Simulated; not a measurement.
# What relaxation does to amorphous SnO₂

Amorphous SnO₂ at 6.28 g/cm³. 72 atoms were held at 5000 K as a melt, then quenched to 300 K at 50 K/ps, with the pair potential of Pedone and co-workers (2006). After that the atoms were relaxed with r²SCAN in the fixed cell. At this density r²SCAN finds a pressure of −1.6 GPa: the cell would rather shrink. The plots compare the cell that the potential left with the relaxed one, as smoothed shares.

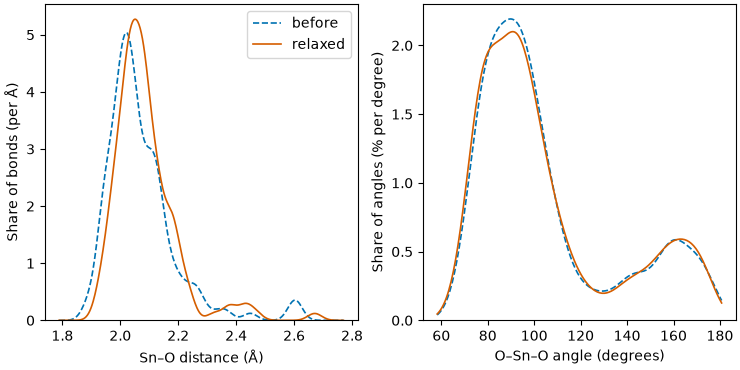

The mean Sn–O bond goes from 2.072 to 2.087 Å, and its spread from 0.125 to 0.109 Å. The O–Sn–O angles average 104.8° before and 104.6° after, with standard deviations of 29.5° and 29.8°. The relaxation frees 31 meV per atom. Two of the 24 Sn atoms end with another number of O neighbours.

Values given without a source come from calculations.

What the underlying runs cost (r2SCAN, SnO2, 72 atoms, k-mesh 1×1×1, cutoff 500 eV), all on 4 threads of Arm Neoverse V2, shared host:

| run | wall time |
| --- | --- |
| SCF | 24 s |
| relaxation of atoms | 3.6 min |
